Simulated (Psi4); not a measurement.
**HSE06/def2-TZVPP (core potential) run of PbSe (SMILES [Se][Pb])**

Aim: the energy change on altering one bond length of PbSe at HSE06/def2-TZVPP (core potential), from 2 runs. 

Program for the calculation: Psi4 1.11.

1 further run of the same task is left out (set aside as unsound or not needed).

## Step 1: The molecule

PbSe: 2 atoms, total charge 0, spin state singlet. SMILES: `[Se][Pb]`. Geometry: relaxed at PBE0-D4/def2-TZVP.

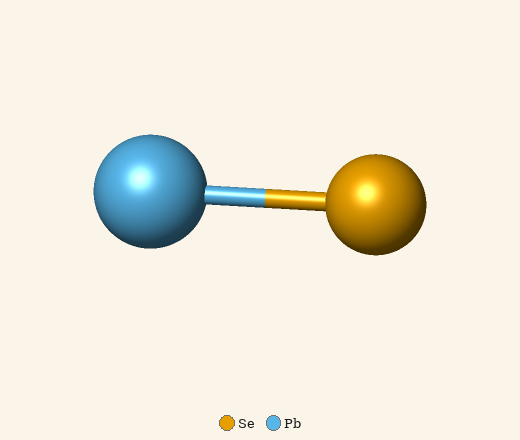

Viewed from a chosen angle; selenium amber, lead blue.

## Step 2: Energy and gradient at HSE06/def2-TZVPP (core potential)

Contents of input.in:

```
memory 1600 mb

molecule mol {
  0 1
  Se     0.00000000     0.00000000    -0.00941084
  Pb     0.00000000     0.00000000     4.52999477
  units au
  symmetry c1
  no_reorient
  no_com
}

set basis def2-TZVPP
set puream true
set e_convergence 1e-09
set d_convergence 1e-08
set scf_type pk
set dft_radial_points 99
set dft_spherical_points 590

E, wfn = gradient('hse06', return_wfn=True)
oeprop(wfn, 'QUADRUPOLE', 'MULLIKEN_CHARGES', 'LOWDIN_CHARGES', title='HSE06')
```

Command:

```sh
$ psi4 input.in input.out -n 1
```

input.out:

```text
[...]
    !!!  WARNING: ECP capability is in beta. Please check occupations closely.  !!!
[...]
  Running in c1 symmetry.
[...]
  Nuclear repulsion =  164.779282633877699
[...]
  Multiplicity = 1
[...]
  Nalpha       = 28
  Nbeta        = 28
[...]
    Number of basis functions: 98
[...]
 WARNING: Atomic UHF is not converging! Try casting from a smaller basis or call Rob at CCMST.
   -------------------------
[...]
   @RKS iter   1: -2593.17778045271825   -2.68051e+00   2.28954e-02 DIIS/ADIIS
[...]
   @RKS iter  13: -2594.18609511266868   -3.11047e-10   3.61532e-09 DIIS
[...]
  @RKS Final Energy: -2594.18609511266868
   => Energetics <=
    Nuclear Repulsion Energy =            164.7792826338776990
    One-Electron Energy =               -4009.7486060697592620
    Two-Electron Energy =                1329.4484379679904578
    DFT Exchange-Correlation Energy =     -78.6652096447780735
    Empirical Dispersion Energy =           0.0000000000000000
    VV10 Nonlocal Energy =                  0.0000000000000000
    Total Energy =                      -2594.1860951126691361
[...]
  -Total Gradient:
     Atom            X                  Y                   Z
    ------   -----------------  -----------------  -----------------
       1        0.000000000060     0.000000000139     0.002004361011
       2        0.000000007340     0.000000008014    -0.002009344526
[...]
 Multipole Moments:
 ------------------------------------------------------------------------------------
     Multipole            Electronic (a.u.)      Nuclear  (a.u.)        Total (a.u.)
 ------------------------------------------------------------------------------------
 L = 1.  Multiply by 2.5417464519 to convert [e a0] to [Debye]
 Dipole X            :         -0.0000000            0.0000000           -0.0000000
 Dipole Y            :         -0.0000000            0.0000000           -0.0000000
 Dipole Z            :        -97.8285762           99.3399164            1.5113402
 Magnitude           :                                                    1.5113402
 L = 2.  Multiply by 1.3450342976 to convert [e a0^2] to [Debye ang]
 Quadrupole XX       :        -33.7218098            0.0000000          -33.7218098
 Quadrupole XY       :         -0.0000000            0.0000000           -0.0000000
[...]
  Mulliken Charges: (a.u.)
   Center  Symbol    Alpha    Beta     Spin     Total
       1    SE    17.24168 17.24168  0.00000 -0.48337
       2    PB    10.75832 10.75832  0.00000  0.48337
   Total alpha = 28.00000, Total beta = 28.00000, Total charge = -0.00000
  Lowdin Charges: (a.u.)
   Center  Symbol    Alpha    Beta     Spin     Total
       1    SE    17.07321 17.07321  0.00000 -0.14643
       2    PB    10.92679 10.92679  0.00000  0.14643
  Total alpha = 28.00000, Total beta = 28.00000, Total charge =  0.00000
[...]
```

Run time: 60 s. Hardware: 1 thread of AMD EPYC 7R43 (Zen 3), shared host; peak memory 0.74 GiB.

## Step 3: The distorted shape

Contents of input.json:

```json
{
 "schema_name": "qcschema_input",
 "schema_version": 1,
 "molecule": {
  "schema_name": "qcschema_molecule",
  "schema_version": 2,
  "symbols": ["Se", "Pb"],
  "geometry": [0.0, 0.0, -0.69037365, 0.0, 0.0, 4.52999477],
  "molecular_charge": 0,
  "molecular_multiplicity": 1,
  "fix_symmetry": "c1"
 },
 "driver": "gradient",
 "model": {
  "method": "hse06",
  "basis": "def2-TZVPP"
 },
 "keywords": {
  "puream": true,
  "e_convergence": 1e-09,
  "d_convergence": 1e-08,
  "scf_type": "pk",
  "dft_radial_points": 99,
  "dft_spherical_points": 590
 }
}
```

Command:

```sh
$ psi4 --qcschema input.json -n 1 --memory 1600MB
```

stdout:

```text
[...]
    !!!  WARNING: ECP capability is in beta. Please check occupations closely.  !!!
[...]
  Running in c1 symmetry.
[...]
  Nuclear repulsion =  143.284906317014276
[...]
  Multiplicity = 1
[...]
  Nalpha       = 28
  Nbeta        = 28
[...]
    Number of basis functions: 98
[...]
 WARNING: Atomic UHF is not converging! Try casting from a smaller basis or call Rob at CCMST.
   -------------------------
[...]
   @RKS iter   1: -2593.05075490353329   -2.81518e+00   2.32251e-02 ADIIS/DIIS
[...]
   @RKS iter  16: -2594.15889369760907    7.04858e-11   2.02598e-09 DIIS
[...]
    Orbital Energies [Eh]
    ---------------------
    Doubly Occupied:
       1A   -454.237813     2A    -58.174022     3A    -52.176224
       4A    -52.175634     5A    -52.175634     6A     -7.843947
       7A     -5.764267     8A     -5.762556     9A     -5.762556
      10A     -5.567279    11A     -3.393857    12A     -3.393857
      13A     -3.384846    14A     -2.086426    15A     -2.085801
      16A     -2.085801    17A     -2.084340    18A     -2.084337
      19A     -0.887334    20A     -0.887334    21A     -0.878618
      22A     -0.878618    23A     -0.878072    24A     -0.614743
      25A     -0.489888    26A     -0.240291    27A     -0.212901
      28A     -0.212901
[...]
  @RKS Final Energy: -2594.15889369760907
   => Energetics <=
    Nuclear Repulsion Energy =            143.2849063170142756
    One-Electron Energy =               -3966.7308618809688596
    Two-Electron Energy =                1307.8872410919329923
    DFT Exchange-Correlation Energy =     -78.6001792255876239
    Empirical Dispersion Energy =           0.0000000000000000
    VV10 Nonlocal Energy =                  0.0000000000000000
    Total Energy =                      -2594.1588936976090736
[...]
 Multipole Moments:
 ------------------------------------------------------------------------------------
     Multipole            Electronic (a.u.)      Nuclear  (a.u.)        Total (a.u.)
 ------------------------------------------------------------------------------------
 L = 1.  Multiply by 2.5417464519 to convert [e a0] to [Debye]
 Dipole X            :          0.0000000            0.0000000            0.0000000
 Dipole Y            :         -0.0000000            0.0000000           -0.0000000
 Dipole Z            :         98.4569226          -96.3414309            2.1154917
 Magnitude           :                                                    2.1154917
[...]
  -Total Gradient:
     Atom            X                  Y                   Z
    ------   -----------------  -----------------  -----------------
       1       -0.000000000058     0.000000000014    -0.064846254652
       2        0.000000008363    -0.000000004005     0.064807131961
[...]
```

The result, in JSON:

```text
{
 "driver": "gradient",
 "model": {
  "method": "hse06",
  "basis": "def2-TZVPP"
 },
 "success": true,
 "return_result": [-5.842132218999787e-11, 1.405500052863738e-11, -0.0648462546524213, 8.363109487788492e-09, -4.005322395906298e-09, 0.0648071319612531],
 "properties": {
  "calcinfo_nbasis": 98,
  "calcinfo_nmo": 98,
  "calcinfo_nalpha": 28,
  "calcinfo_nbeta": 28,
  "calcinfo_natom": 2,
  "nuclear_repulsion_energy": 143.28490631701428,
  "return_energy": -2594.158893697609,
  "return_gradient": [-5.842132218999787e-11, 1.405500052863738e-11, -0.0648462546524213, 8.363109487788492e-09, -4.005322395906298e-09, 0.0648071319612531],
  "scf_one_electron_energy": -3966.730861880969,
  "scf_two_electron_energy": 1307.887241091933,
  "scf_xc_energy": -78.60017922558762,
  "scf_dipole_moment": [1.470762072785941e-09, -3.1333606888989477e-09, 2.1154916851731826],
  "scf_total_energy": -2594.158893697609,
  "scf_total_gradient": [-5.842132218999787e-11, 1.405500052863738e-11, -0.0648462546524213, 8.363109487788492e-09, -4.005322395906298e-09, 0.0648071319612531],
  "scf_iterations": 16
 }
}
```

It took 60 s on 1 thread of AMD EPYC 7R43 (Zen 3), shared host; peak memory 0.74 GiB.

## Step 4: What came out

Level: HSE06/def2-TZVPP (core potential).

| quantity | value |
| --- | --- |
| first shape: total energy | -2594.18610 Eh |
| first shape: dipole moment | 3.84 D |
| first shape: HOMO energy | -6.39 eV |
| first shape: LUMO energy | -2.87 eV |
| first shape: HOMO–LUMO gap | 3.52 eV |
| first shape: largest force on an atom | 0.103 eV/Å |
| distorted shape: total energy | -2594.15889 Eh |
| distorted shape: dipole moment | 5.38 D |
| distorted shape: HOMO energy | -5.79 eV |
| distorted shape: LUMO energy | -3.44 eV |
| distorted shape: HOMO–LUMO gap | 2.35 eV |
| distorted shape: largest force on an atom | 3.335 eV/Å |
| energy change with the Se1–Pb2 bond stretched from 2.402 to 2.763 Å | 0.740 eV |

In words: With the Se1–Pb2 bond stretched from 2.402 to 2.763 Å the energy rises by 0.74 eV (17.1 kcal/mol). The first shape isn't relaxed at this level, so the change isn't measured from a minimum.
